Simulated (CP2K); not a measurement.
# PBE/TZV2P-MOLOPT-PBE-GTH (core potential) run of BSiH4O2F (SMILES OB(F)O[SiH3])

Aim: the energy change on altering one bond length of BSiH4O2F at PBE/TZV2P-MOLOPT-PBE-GTH (core potential), from 2 runs. 

The results are computed with CP2K 2026.2.

**1. The molecule**

The species is BSiH4O2F (9 atoms), meant as a singlet with charge 0. SMILES: `OB(F)O[SiH3]`. The shape is that of a PBE0-D4/def2-TZVP optimisation. This is one conformer, not always the lowest.

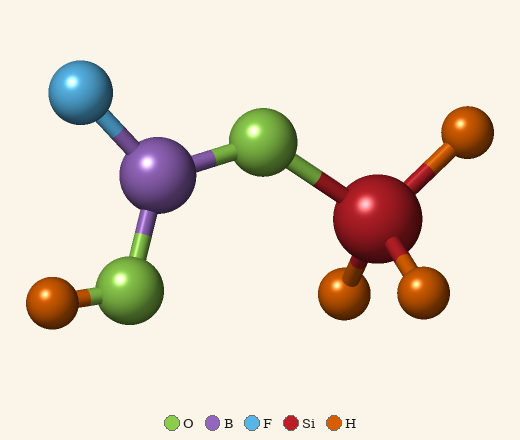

The structure, seen from a chosen angle (oxygen green, boron purple, fluorine blue, silicon red, hydrogen orange).

**2. The energy at PBE/TZV2P-MOLOPT-PBE-GTH (core potential)**

Input file mol.inp:

```
&GLOBAL
 PROJECT mol
 RUN_TYPE ENERGY
 PRINT_LEVEL MEDIUM
&END GLOBAL

&FORCE_EVAL
 METHOD QS
 &DFT
  BASIS_SET_FILE_NAME BASIS_MOLOPT_UZH
  POTENTIAL_FILE_NAME POTENTIAL_UZH
  CHARGE 0
  MULTIPLICITY 1
  &QS
   METHOD GPW
   EPS_DEFAULT 1.0E-10
  &END QS
  &MGRID
   CUTOFF 400
   REL_CUTOFF 50
   NGRIDS 4
  &END MGRID
  &POISSON
   PERIODIC NONE
   POISSON_SOLVER MULTIPOLE
  &END POISSON
  &SCF
   SCF_GUESS ATOMIC
   EPS_SCF 1.0E-06
   MAX_SCF 50
   &OT ON
    MINIMIZER DIIS
    PRECONDITIONER FULL_ALL
   &END OT
   &OUTER_SCF
    EPS_SCF 1.0E-06
    MAX_SCF 10
   &END OUTER_SCF
  &END SCF
  &XC
   &XC_FUNCTIONAL PBE
   &END XC_FUNCTIONAL
  &END XC
  &PRINT
   &MOMENTS
    PERIODIC F
    REFERENCE COM
    MAX_MOMENT 1
   &END MOMENTS
   &MO_CUBES
    NLUMO 5
    NHOMO -1
    WRITE_CUBE F
   &END MO_CUBES
   &HIRSHFELD OFF
   &END HIRSHFELD
  &END PRINT
 &END DFT
 &SUBSYS
  &CELL
   ABC [angstrom] 11.7 11.5 9.3
   PERIODIC NONE
  &END CELL
  &COORD
   O     -1.614100     0.556700     0.394000
   B     -0.395400     1.157100     0.352700
   F     -0.277300     2.450800     0.657900
   O      0.708900     0.466900     0.006200
   Si     0.934200    -1.114900    -0.425000
   H     -2.322500     1.149900     0.654100
   H      2.381900    -1.273900    -0.690900
   H      0.154500    -1.427600    -1.647800
   H      0.518200    -2.011000     0.681800
  &END COORD
  &TOPOLOGY
   &CENTER_COORDINATES
   &END CENTER_COORDINATES
  &END TOPOLOGY
  &KIND O
   BASIS_SET TZV2P-MOLOPT-PBE-GTH-q6
   POTENTIAL GTH-PBE-q6
  &END KIND
  &KIND B
   BASIS_SET TZV2P-MOLOPT-PBE-GTH-q3
   POTENTIAL GTH-PBE-q3
  &END KIND
  &KIND F
   BASIS_SET TZV2P-MOLOPT-PBE-GTH-q7
   POTENTIAL GTH-PBE-q7
  &END KIND
  &KIND Si
   BASIS_SET TZV2P-MOLOPT-PBE-GTH-q4
   POTENTIAL GTH-PBE-q4
  &END KIND
  &KIND H
   BASIS_SET TZV2P-MOLOPT-PBE-GTH-q1
   POTENTIAL GTH-PBE-q1
  &END KIND
 &END SUBSYS
&END FORCE_EVAL
```

Launch:

```bash
OMP_NUM_THREADS=1 cp2k.psmp mol.inp > mol.out
```

Output:

```text
CP2K| version string:                                       CP2K version 2026.2
[...]
 GLOBAL| Method name                                                        CP2K
[...]
 GLOBAL| Run type                                                         ENERGY
[...]
 DFT| Spin restricted Kohn-Sham (RKS) calculation                            RKS
 DFT| Multiplicity                                                             1
[...]
 DFT| Charge                                                                   0
[...]
 FUNCTIONAL| PBE:
 QS| Method:                                                                 GPW
[...]
 QS| Density cutoff [a.u.]:                                                200.0
[...]
 QS| Relative density cutoff [a.u.]:                                        25.0
[...]
                             - Atoms:                                          9
[...]
                             - Spherical basis functions:                    201
[...]
 Number of electrons:                                                         30
[...]
     1 OT DIIS     0.15E+00    2.1     0.12511853       -62.7266355136 -6.27E+01
[...]
    28 OT DIIS     0.15E+00    2.1     0.00000077       -65.5921729026 -2.25E-10
  *** SCF run converged in    28 steps ***
[...]
  Overlap energy of the core charge distribution:               0.00000273545936
  Self energy of the core charge distribution:               -169.37462685931558
  Core Hamiltonian energy:                                     48.43029250663862
  Hartree energy:                                              70.84697255426414
  Exchange-correlation energy:                                -15.49481383959669
  Total energy:                                               -65.59217290255015
[...]
                     Mulliken Population Analysis
 #  Atom  Element  Kind  Atomic population                           Net charge
       1     O        1          6.389962                             -0.389962
       2     B        2          2.027620                              0.972380
       3     F        3          7.321157                             -0.321157
       4     O        1          6.598066                             -0.598066
       5     Si       4          3.474718                              0.525282
       6     H        5          0.928493                              0.071507
       7     H        5          1.085552                             -0.085552
       8     H        5          1.086963                             -0.086963
       9     H        5          1.087469                             -0.087469
 # Total charge                             30.000000                 -0.000000
[...]
  Dipole moment [Debye]
    X= -0.1133114E+01 Y= -0.4913092E+00 Z=  0.5122097E-01  Total=      1.2361048
[...]
 WARNING : did not converge in ot_eigensolver
 number of iterations          299  exceeded maximum
 current gradient / target gradient   5.9786506927419505E-004  /    1.0000000000000001E-005
[...]
 HOMO - LUMO gap [eV] :    6.944065
 ENERGY| Total FORCE_EVAL ( QS ) energy [hartree]            -65.592172902550146
[...]
```

Wall time 64 s (1 thread of Arm Neoverse V1, shared host); peak memory 0.98 GiB.

**3. The distorted shape**

Input file mol.inp:

```
&FORCE_EVAL
 METHOD Quickstep
 &DFT
  BASIS_SET_FILE_NAME BASIS_MOLOPT_UZH
  POTENTIAL_FILE_NAME POTENTIAL_UZH
  &QS
   METHOD GPW
   EPS_DEFAULT 1.0E-10
  &END QS
  &MGRID
   CUTOFF 400
   REL_CUTOFF 50
   NGRIDS 4
  &END MGRID
  &POISSON
   PERIODIC NONE
   POISSON_SOLVER MULTIPOLE
  &END POISSON
  &SCF
   SCF_GUESS ATOMIC
   EPS_SCF 1.0E-06
   MAX_SCF 50
   &OT
    MINIMIZER DIIS
    PRECONDITIONER FULL_SINGLE_INVERSE
   &END OT
   &OUTER_SCF
    EPS_SCF 1.0E-06
    MAX_SCF 10
   &END OUTER_SCF
  &END SCF
  &XC
   &XC_FUNCTIONAL PBE
   &END XC_FUNCTIONAL
  &END XC
  &PRINT
   &MOMENTS
    PERIODIC F
    REFERENCE COM
    MAX_MOMENT 1
   &END MOMENTS
   &MO_CUBES
    NLUMO 3
    NHOMO -1
    WRITE_CUBE F
   &END MO_CUBES
   &HIRSHFELD OFF
   &END HIRSHFELD
  &END PRINT
 &END DFT
 &SUBSYS
  &CELL
   ABC 11.7 11.5 9.9
   PERIODIC NONE
  &END CELL
  &COORD
   UNIT bohr
   O     -2.3135388     1.3474522     1.8998664
   B     -0.0105296     2.4820438     1.8218207
   F      0.2126471     4.9267825     2.3985651
   O      2.0762950     1.1777548     1.1670306
   Si     2.5020503    -1.8114140     0.3521807
   H     -3.6522208     2.4684377     2.3913842
   H      5.2378068    -2.1118804    -0.1502975
   H      0.2919627    -2.6977730    -3.1138907
   H      1.7159242    -3.5047976     2.4437296
  &END COORD
  &TOPOLOGY
   &CENTER_COORDINATES
   &END CENTER_COORDINATES
  &END TOPOLOGY
  &KIND O
   BASIS_SET TZV2P-MOLOPT-PBE-GTH-q6
   POTENTIAL GTH-PBE-q6
  &END KIND
  &KIND B
   BASIS_SET TZV2P-MOLOPT-PBE-GTH-q3
   POTENTIAL GTH-PBE-q3
  &END KIND
  &KIND F
   BASIS_SET TZV2P-MOLOPT-PBE-GTH-q7
   POTENTIAL GTH-PBE-q7
  &END KIND
  &KIND Si
   BASIS_SET TZV2P-MOLOPT-PBE-GTH-q4
   POTENTIAL GTH-PBE-q4
  &END KIND
  &KIND H
   BASIS_SET TZV2P-MOLOPT-PBE-GTH-q1
   POTENTIAL GTH-PBE-q1
  &END KIND
 &END SUBSYS
&END FORCE_EVAL

&GLOBAL
 PROJECT mol
 RUN_TYPE ENERGY
 PRINT_LEVEL MEDIUM
&END GLOBAL
```

Launch:

```bash
OMP_NUM_THREADS=1 cp2k.psmp mol.inp > mol.out
```

Output (excerpt; [...] marks lines left out):

```text
CP2K| version string:                                       CP2K version 2026.2
[...]
 GLOBAL| Method name                                                        CP2K
[...]
 GLOBAL| Run type                                                         ENERGY
[...]
 DFT| Spin restricted Kohn-Sham (RKS) calculation                            RKS
 DFT| Multiplicity                                                             1
[...]
 DFT| Charge                                                                   0
[...]
 FUNCTIONAL| PBE:
 QS| Method:                                                                 GPW
[...]
 QS| Density cutoff [a.u.]:                                                200.0
[...]
 QS| Relative density cutoff [a.u.]:                                        25.0
[...]
                             - Atoms:                                          9
[...]
                             - Spherical basis functions:                    201
[...]
 Number of electrons:                                                         30
[...]
     1 OT DIIS     0.80E-01    2.0     0.11516640       -62.7366664289 -6.27E+01
[...]
    29 OT DIIS     0.80E-01    2.1     0.00000088       -65.5245818771 -9.17E-10
  *** SCF run converged in    29 steps ***
[...]
  Overlap energy of the core charge distribution:               0.00000272587103
  Self energy of the core charge distribution:               -169.37462685931558
  Core Hamiltonian energy:                                     48.18512962870003
  Hartree energy:                                              71.04454938875909
  Exchange-correlation energy:                                -15.37963676111131
  Total energy:                                               -65.52458187709674
[...]
                     Mulliken Population Analysis
 #  Atom  Element  Kind  Atomic population                           Net charge
       1     O        1          6.384930                             -0.384930
       2     B        2          2.015405                              0.984595
       3     F        3          7.319160                             -0.319160
       4     O        1          6.576111                             -0.576111
[...]
  Dipole moment [Debye]
    X= -0.6238190E+00 Y= -0.9714498E-01 Z=  0.1087283E+01  Total=      1.2572873
[...]
 HOMO - LUMO gap [eV] :    4.654067
 ENERGY| Total FORCE_EVAL ( QS ) energy [hartree]            -65.524581877096736
[...]
```

Run time: 65 s. Hardware: 1 thread of Arm Neoverse V1, shared host; peak memory 0.98 GiB.

**4. Results**

At PBE/TZV2P-MOLOPT-PBE-GTH (core potential):

| quantity | value |
| --- | --- |
| first shape: total energy | -65.59217 Eh |
| first shape: dipole moment | 1.24 D |
| first shape: HOMO energy | -7.79 eV |
| first shape: LUMO energy | -0.85 eV |
| first shape: HOMO–LUMO gap | 6.94 eV |
| distorted shape: total energy | -65.52458 Eh |
| distorted shape: dipole moment | 1.26 D |
| distorted shape: HOMO energy | -6.73 eV |
| distorted shape: LUMO energy | -2.07 eV |
| distorted shape: HOMO–LUMO gap | 4.65 eV |
| energy change with the Si5–H8 bond stretched from 1.484 to 2.225 Å | 1.839 eV |

In words: With the Si5–H8 bond stretched from 1.484 to 2.225 Å the energy rises by 1.84 eV (177 kJ/mol). The first shape isn't relaxed at this level, so the change isn't measured from a minimum.
